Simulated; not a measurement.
# States layer by layer in BiAlO₃ (001), BiO below and AlO₂ above, 3 units

The density of states of BiAlO₃ (001), BiO below and AlO₂ above, 3 units, projected onto the atoms of each layer (PBE, 10 × 10 k-points in the plane). Symbols along the top name the layers, the dashed line is the valence edge. The brightest or darkest 1 % of values share one colour.

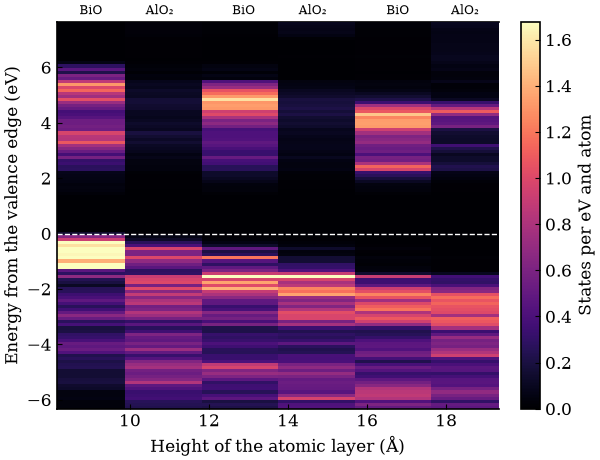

On this mesh of k-points the gap is 1.28 eV, and no layer has states in it. In the top 1 eV of the valence band the BiO layer at 9.0 Å has the most states per atom (1.39 per eV), in the lowest 1 eV of the conduction band the BiO layer at 16.8 Å (0.12). Spin–orbit coupling is left out.

Values given without a source come from calculations.

Measured cost: 3.9 min on 4 threads of Arm Neoverse V1, shared host (relaxation of atoms and DOS, PBE, AlBiO3, 15 atoms, k-mesh 10×10×1, cutoff 420 eV).
